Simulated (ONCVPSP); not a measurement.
# Sb: generating and testing an ONCV potential

Do these settings give a usable potential? It is generated, then checked for transferability, scattering, ghosts and hardness.

The numbers are computed with ONCVPSP 4.0.1.1 (patched build) (PBE, scalar-relativistic, spin-unpolarised reference atom).

**1. The design**

Typed settings, in words:

* element: antimony (Sb, Z = 51)
* type: optimised norm-conserving Vanderbilt (ONCV)
* frozen core: [Kr]
* valence charge: 15
* reference configuration: 4d10 5s2 5p3
* partial waves: 5s: rc 1.75 bohr, ncon 4, nbas 7, qcut 3.3 1/bohr, 2 projectors, debl 2.5 Ha; 5p: rc 2.30 bohr, ncon 4, nbas 7, qcut 4.1 1/bohr, 2 projectors, debl 3.8 Ha; 4d: rc 1.10 bohr, ncon 3, nbas 7, qcut 9.8 1/bohr, 3 projectors, debl 0.4 Ha
* local potential: polynomial inside 0.90 bohr (lpopt 3, dvloc0 3 Ha)
* core correction: Teter function, fcfact 3, rcfact 1.75

The nodes and maxima of the atom's own shells, from an earlier all-electron run, set the scale for the radii.

All-electron outer shells of the reference configuration (PBE, scalar-relativistic, ld1.x):

```csv
shell,level (eV),outermost node (bohr),outermost maximum (bohr)
4s,-148.83,0.39,0.73
4p,-101.79,0.39,0.76
4d,-33.51,0.38,0.84
5s,-12.83,0.95,1.90
5p,-4.83,1.04,2.35
```

**2. Generating the potential**

Contents of Sb.dat:

```
# ATOM AND REFERENCE CONFIGURATION
# atsym  z   nc   nv     iexc    psfile
  Sb 51.00    8    3        4      upf
#
#   n    l    f
    1    0    2.00
    2    0    2.00
    2    1    6.00
    3    0    2.00
    3    1    6.00
    3    2   10.00
    4    0    2.00
    4    1    6.00
    4    2   10.00
    5    0    2.00
    5    1    3.00
#
# PSEUDOPOTENTIAL AND OPTIMIZATION
# lmax
    2
#
#   l,   rc,      ep,       ncon, nbas, qcut
    0    1.75    0.00    4    7    3.30
    1    2.30    0.00    4    7    4.10
    2    1.10    0.00    3    7    9.80
#
# LOCAL POTENTIAL
# lloc, lpopt,  rc(5),   dvloc0
    4    3    0.90    3.00
#
# VANDERBILT-KLEINMAN-BYLANDER PROJECTORs
# l, nproj, debl
    0    2    2.50
    1    2    3.80
    2    3    0.40
#
# MODEL CORE CHARGE
# icmod, fcfact, rcfact
    3    3.00    1.75
#
# LOG DERIVATIVE ANALYSIS
# epsh1, epsh2, depsh
   -3.00    5.00    0.02
#
# OUTPUT GRID
# rlmax, drl
    6.00    0.01
#
# TEST CONFIGURATIONS
# ncnf
    4
# nvcnf
#   n    l    f
    3
    4    2   10.00
    5    0    2.00
    5    1    2.00
#
    3
    4    2   10.00
    5    0    2.00
    5    1    1.00
#
    3
    4    2   10.00
    5    0    2.00
    5    1    0.00
#
    3
    4    2   10.00
    5    0    1.00
    5    1    0.00
#
```

The run is started by

```sh
$ oncvpsp.x < Sb.dat > Sb.out
```

What the program wrote to Sb.out (without the consistency checks and plot data):

```text
ONCVPSP  (Optimized Norm-Conservinng Vanderbilt PSeudopotential)
scalar-relativistic version 4.0.1.1, modified

#   n    l    f        energy (Ha)
    1    0    2.00    -1.1137177E+03
    2    0    2.00    -1.6947481E+02
    2    1    6.00    -1.5214197E+02
    3    0    2.00    -3.3226150E+01
    3    1    6.00    -2.7576610E+01
    3    2   10.00    -1.8957814E+01
    4    0    2.00    -5.4695594E+00
    4    1    6.00    -3.7406078E+00
    4    2   10.00    -1.2313839E+00
    5    0    2.00    -4.7152657E-01
    5    1    3.00    -1.7742736E-01

Reference configufation results
  iterations    25
  all-electron total energy (Ha)   -6.48145081D+03

Begin loop to  construct optimized pseudo wave functions
and semi-local pseudopoentials for all angular momenta

   Wellstate for l =  0  n =  7
     eigenvalue =   2.0285
     asymptotic potential =   2.5285
     half-point radius =  3.9409

Calculating optimized projector #   1

 for l=   0

    Fraction of norm inside rc  0.284524
    Optimizing pswf for qcut=   3.29 a_B^-1,  ecut=   5.42 Ha
    Residual kinetic energy error=  4.45D-03 Ha

    Energy error per electron        Cutoff
         Ha          eV             Ha
         0.01000     0.27211        4.68
         0.00100     0.02721       10.51
         0.00010     0.00272       23.77
         0.00001     0.00027       31.49

Calculating optimized projector #   2

 for l=   0

    Fraction of norm inside rc  0.100484
    Optimizing pswf for qcut=   3.29 a_B^-1,  ecut=   5.42 Ha
    Residual kinetic energy error=  3.92D-02 Ha

    Energy error per electron        Cutoff
         Ha          eV             Ha
         0.01000     0.27211       11.57
         0.00100     0.02721       48.42
         0.00010     0.00272       58.07
         0.00001     0.00027       77.51

   Wellstate for l =  1  n =  8
     eigenvalue =   3.6226
     asymptotic potential =   4.1226
     half-point radius =  4.3056

Calculating optimized projector #   1

 for l=   1

    Fraction of norm inside rc  0.330622
    Optimizing pswf for qcut=   4.09 a_B^-1,  ecut=   8.38 Ha
    Residual kinetic energy error=  1.01D-04 Ha

    Energy error per electron        Cutoff
         Ha          eV             Ha
         0.01000     0.27211        1.93
         0.00100     0.02721        6.31
         0.00010     0.00272        8.77
         0.00001     0.00027       22.77

Calculating optimized projector #   2

 for l=   1

    Fraction of norm inside rc  0.123765
    Optimizing pswf for qcut=   4.09 a_B^-1,  ecut=   8.38 Ha
    Residual kinetic energy error=  1.10D-02 Ha

    Energy error per electron        Cutoff
         Ha          eV             Ha
         0.01000     0.27211        8.52
         0.00100     0.02721       16.64
         0.00010     0.00272       32.80
         0.00001     0.00027       37.91

WARNING wellstate: negative energy specified for n= 5 l=  2
WARNING scattering state with energy  0.25000000
WARNING will be used for the first projector

   Wellstate for l =  2  n =  5
     eigenvalue =   0.2500
     asymptotic potential =   0.7500
     half-point radius =  5.7979

   Wellstate for l =  2  n =  6
     eigenvalue =   0.6500
     asymptotic potential =   1.1500
     half-point radius =  6.6868

Calculating optimized projector #   1

 for l=   2

    Fraction of norm inside rc  0.628028
    Optimizing pswf for qcut=   9.81 a_B^-1,  ecut=  48.15 Ha
    Residual kinetic energy error=  2.45D-04 Ha

    Energy error per electron        Cutoff
         Ha          eV             Ha
         0.01000     0.27211       35.74
         0.00100     0.02721       43.45
         0.00010     0.00272       66.00
         0.00001     0.00027      166.94

Calculating optimized projector #   2

 for l=   2

    Fraction of norm inside rc  0.030648
    Optimizing pswf for qcut=   9.81 a_B^-1,  ecut=  48.15 Ha
    Residual kinetic energy error=  2.69D-05 Ha

    Energy error per electron        Cutoff
         Ha          eV             Ha
         0.01000     0.27211       25.52
         0.00100     0.02721       35.95
         0.00010     0.00272       44.03
         0.00001     0.00027       53.45

Calculating optimized projector #   3

 for l=   2

    Fraction of norm inside rc  0.026325
    Optimizing pswf for qcut=   9.81 a_B^-1,  ecut=  48.15 Ha
    Residual kinetic energy error=  2.96D-05 Ha

    Energy error per electron        Cutoff
         Ha          eV             Ha
         0.01000     0.27211       25.60
         0.00100     0.02721       36.39
         0.00010     0.00272       44.33
         0.00001     0.00027       53.18

Construct Vanderbilt / Kleinmman-Bylander projectors

B matrix Hermiticity error, ll=   0
   1   2   -1.8096E-04

  Orthonormal projector coefficients  1.4116E+01  2.2287E+00

B matrix Hermiticity error, ll=   1
   1   2    1.6255E-04

  Orthonormal projector coefficients  9.0096E+00  8.9272E-01

B matrix Hermiticity error, ll=   2
   1   2    1.5116E-04
   1   3   -1.8429E-04
   2   3    1.0056E-05

  Orthonormal projector coefficients  2.2361E+03  1.9850E+00  4.6554E-01

Model core correction analysis
  based on d2Exc/dn_idn_j

d2excae - all-electron derivatives

   -2.369498D-02   -6.398737D-03   -2.920914D-03
   -6.398397D-03   -2.515822D-02   -2.009702D-02
   -2.920766D-03   -2.009632D-02   -2.193077D-02

d2excps - pseudofunction derivatives with no core correction

   -3.760956D-02   -7.513249D-03   -3.249229D-03
   -7.512826D-03   -2.605455D-02   -2.056982D-02
   -3.249093D-03   -2.056932D-02   -2.212987D-02

rms 2nd derivative error    4.685742E-03

rmatch, rhocmatch    0.8515   16.6322

Teter function model core charge with specified parameters

d2excps - pseudofunction derivatives with core correction

   -2.285944D-02   -6.052430D-03   -2.800691D-03
   -6.052208D-03   -2.425407D-02   -1.978100D-02
   -2.800582D-03   -1.977998D-02   -2.174959D-02

rms 2nd derivative error    4.734117E-04

Pseudoatom total energy  -81.631205

Diagnostic tests using Vanderbilt-Kleinman-Bylander pseudopotentials
  1 or more projectors used as specified by nproj input data

   l    rcore       rmatch      e in        delta e   norm test  slope test

   0   1.7559690   1.8092840  -0.4715266  -0.0000014   1.0000506   1.0000154
   0   1.7559690   1.8092840   2.0284734   0.0000039   1.0002931   1.0002931

   1   2.3121923   2.3823955  -0.1774274  -0.0000003   1.0000021   1.0000467
   1   2.3121923   2.3823955   3.6225727   0.0000762   1.0001425   1.0001425

   2   1.1012207   1.1346561  -1.2313839   0.0000095   1.0001847   1.0002394
   2   1.1012207   1.1346561   0.2500000   0.0001076   1.0003933   1.0003933
   2   1.1012207   1.1346561   0.6500000   0.0001261   1.0004261   1.0004261

 Testing for bound ghosts
   n   l    E NL Schr. Eq   E Basis Diag.   E Cutoff

       0                       -3.819975     60.36  WARNING - GHOST(-)
   1   0       -0.471528       -0.465983     60.36

   2   1       -0.177428       -0.172920     41.29

   3   2       -1.231374       -1.228573    284.00

 Testing for highly-localized positive-energy ghosts
       l    <radius>/rc     E Basis Diag.   E Cutoff

       1        0.829231        0.969314     41.29  WARNING - GHOST(+)

       2        0.333999     2360.264359    284.00  WARNING - GHOST(+)

Test configuration 0

   n   l     f        eae           eps        diff
   1   0  2.0000-1113.71769235
   2   0  2.0000 -169.47480926
   2   1  6.0000 -152.14197159
   3   0  2.0000  -33.22614957
   3   1  6.0000  -27.57660970
   3   2 10.0000  -18.95781436
   4   0  2.0000   -5.46955942
   4   1  6.0000   -3.74060781
   4   2 10.0000   -1.23138386   -1.23137433    9.53D-06
   5   0  2.0000   -0.47152657   -0.47152793   -1.37D-06
   5   1  3.0000   -0.17742736   -0.17742768   -3.29D-07

    Total energies and differences
      AE_ref= -6.48145081D+03  AE_tst= -6.48145081D+03  dif=  0.00D+00
      PS_ref= -8.16312054D+01  PS_tst= -8.16312054D+01  dif= -1.42D-14
      PSP excitation error=  1.42D-14

Test configuration 1

   n   l     f        eae           eps        diff
   1   0  2.0000-1114.03413789
   2   0  2.0000 -169.78975401
   2   1  6.0000 -152.45709383
   3   0  2.0000  -33.54052377
   3   1  6.0000  -27.89099726
   3   2 10.0000  -19.27218047
   4   0  2.0000   -5.78291286
   4   1  6.0000   -4.05387737
   4   2 10.0000   -1.54373569   -1.54192769    1.81D-03
   5   0  2.0000   -0.75847059   -0.75846089    9.70D-06
   5   1  2.0000   -0.44074538   -0.44078935   -4.40D-05

    Total energies and differences
      AE_ref= -6.48145081D+03  AE_tst= -6.48114516D+03  dif=  3.06D-01
      PS_ref= -8.16312054D+01  PS_tst= -8.13254674D+01  dif=  3.06D-01
      PSP excitation error= -8.41D-05

Test configuration 2

   n   l     f        eae           eps        diff
   1   0  2.0000-1114.40503870
   2   0  2.0000 -170.15759820
   2   1  6.0000 -152.82527887
   3   0  2.0000  -33.90719696
   3   1  6.0000  -28.25769439
   3   2 10.0000  -19.63884373
   4   0  2.0000   -6.14729266
   4   1  6.0000   -4.41798677
   4   2 10.0000   -1.90576267   -1.90113002    4.63D-03
   5   0  2.0000   -1.08105357   -1.08142364   -3.70D-04
   5   1  1.0000   -0.73798249   -0.73844265   -4.60D-04

    Total energies and differences
      AE_ref= -6.48145081D+03  AE_tst= -6.48055833D+03  dif=  8.92D-01
      PS_ref= -8.16312054D+01  PS_tst= -8.07382930D+01  dif=  8.93D-01
      PSP excitation error= -4.29D-04

Test configuration 3

   n   l     f        eae           eps        diff
   1   0  2.0000-1114.82081685
   2   0  2.0000 -170.56853830
   2   1  6.0000 -153.23674348
   3   0  2.0000  -34.31627465
   3   1  6.0000  -28.66680760
   3   2 10.0000  -20.04791085
   4   0  2.0000   -6.55256835
   4   1  6.0000   -4.82272418
   4   2 10.0000   -2.30697675   -2.29900436    7.97D-03
   5   0  2.0000   -1.42976855   -1.43168490   -1.92D-03

    Total energies and differences
      AE_ref= -6.48145081D+03  AE_tst= -6.47966114D+03  dif=  1.79D+00
      PS_ref= -8.16312054D+01  PS_tst= -7.98397827D+01  dif=  1.79D+00
      PSP excitation error= -1.76D-03

Test configuration 4

psatom: WARNING lschvkbb convergence error n,l,iter=   2   1  42
ea(ii),et,emin,emax -1.098241E+00 -1.131563E+00 -1.131563E+00 -1.131563E+00
run_config: WARNING for fully non-local PS atom, stg. 1
 WARNING no output for configuration 5
```

Wall time 4.3 s (1 thread of Neoverse-V2, shared host).

The projector energies used in the d channel were -1.231, 0.250, 0.650 Ha; the program set a typed value aside.

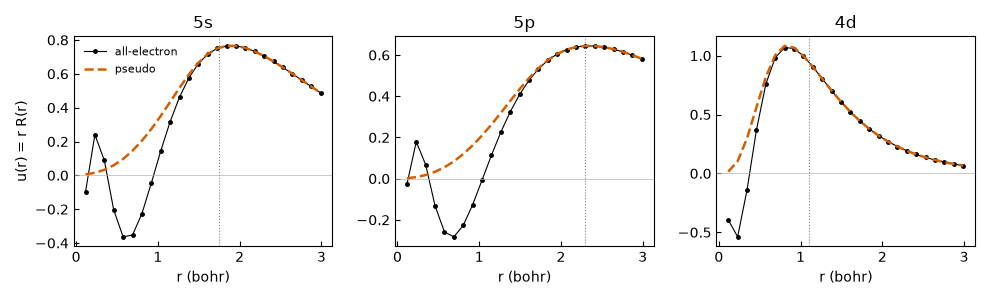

Bound waves of the atom and their pseudo partners (5s, 5p, 4d), with the matching radii dotted. The curves join 26 sampled radii, too few to resolve the innermost nodes.

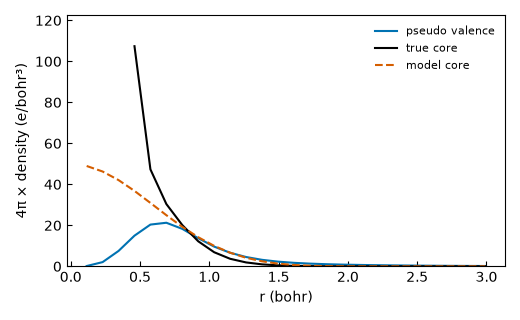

Valence density, true core and model core. The true core is left out near the nucleus, where the program caps it.

**3. Transferability, from the output's test configurations**

1 test gave no usable energy difference (4d10 5s1 5p0).

Energies count from the reference configuration 4d10 5s2 5p3; the error is all-electron less pseudo.

```csv
valence configuration,charge,ΔE all-electron (eV),error AE − PS (meV)
4d10 5s2 5p2,+1,8.317,-2.3
4d10 5s2 5p1,+2,24.286,-12
4d10 5s2 5p0,+3,48.699,-48
```

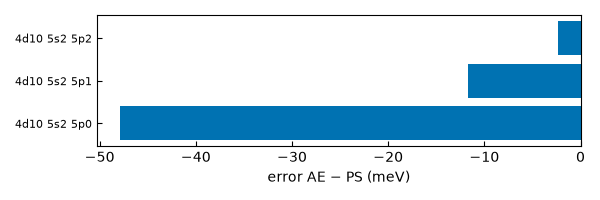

Error of the potential in each test configuration.

**4. Does it scatter like the atom?**

Taken from the files of the generation run. The phase is arctan(r·R′/R) of the radial function R, unwrapped, with energies in Ha. A pole is an energy at which the radial function vanishes at the test radius. The pseudo phase is shifted by a multiple of π to meet the all-electron one at the reference energy. Levels narrower than the energy grid can be missing from the poles. The last column is the largest difference on the grid between −0.5 and +0.5 Ha.

| channel | radius (bohr) | reference (Ha) | poles AE | poles PS | window around the reference with phases within 0.05 rad (Ha) | largest difference near zero (rad) |
| --- | --- | --- | --- | --- | --- | --- |
| s | 1.78 | -0.47 | 2.82 | 2.81 | below 4.7 | 0.000 |
| p | 2.34 | -0.18 | 1.26 | 0.89, 1.30 | below 0.9 | 0.003 |
| d | 1.11 | -1.23 | 2.03 | 2.03 | the whole range | 0.000 |

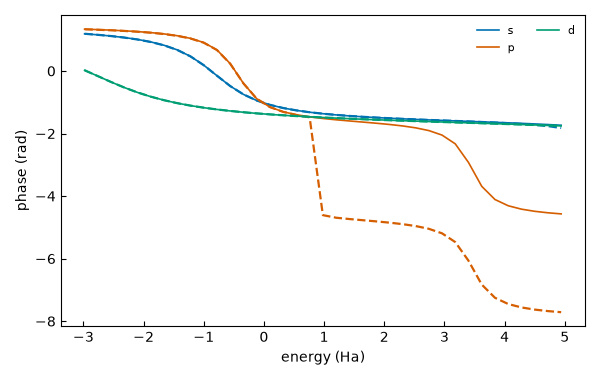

Phases by channel: all-electron solid, pseudo dashed.

**5. Convergence and ghost test**

Read off the output, the cutoffs (Ha) at which the residual kinetic energy of the hardest occupied pseudo-wave falls to 1 and 0.1 mHa per electron: 43 Ha and 66 Ha.

The program's own ghost test: GHOST(-) flagged for s at -103.9 eV; GHOST(+) flagged for p at 26.4 eV, d at 64226.1 eV.

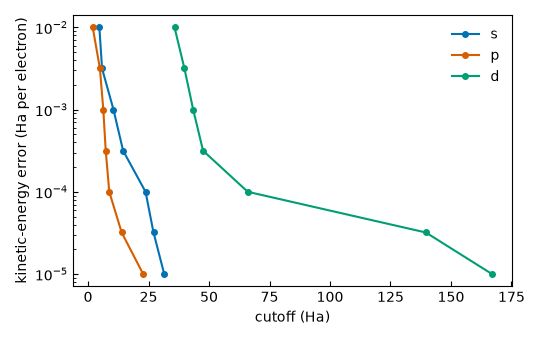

Convergence profile of the first projector's wave in each channel.

**6. What came out**

```
                                                quantity                                                 value
  cutoffs for 1 and 0.1 mHa per electron, occupied waves                                       43 Ha and 66 Ha
                                            bound ghosts                                       s at -103.95 eV
                                          GHOST(+) flags  p at 26 eV (1 near or above the test basis's cutoff)
                            largest test error (AE − PS)           -48 meV, for 4d10 5s2 5p0 (1 test unsolved)
largest phase difference near zero energy, channels read                                             0.003 rad
 rms error of d²Exc/dn², without and with the model core                                     4.69 and 0.47 mHa
                 projector energies reset by the program                            d: -1.231, 0.250, 0.650 Ha
```

In words: It has a bound ghost (s), a state that the atom doesn't have, and that rules the file out. By total energies transferability is fair where solved: the largest error is 48 meV on 48.7 eV, for 4d10 5s2 5p0. That test lies far up in energy; among those under 40 eV, nearer to bonding, the largest error is 12 meV. Of the tests 1 gave no usable energy difference, which is a warning in itself. It counts as hard, with 43 Ha needed at the looser tolerance. At the looser tolerance the 4d wave is the slowest; 5s needs 11 Ha. Near zero energy the phases of the channels with partial waves agree within 0.003 rad. The pseudo curves have a pole with no partner nearby in the atom's: p at 0.89 Ha. At positive energy that is a spurious or a displaced resonance. The program also flags highly localised states, GHOST(+) (p). These are tests on the free atom; a crystal test is still owed.
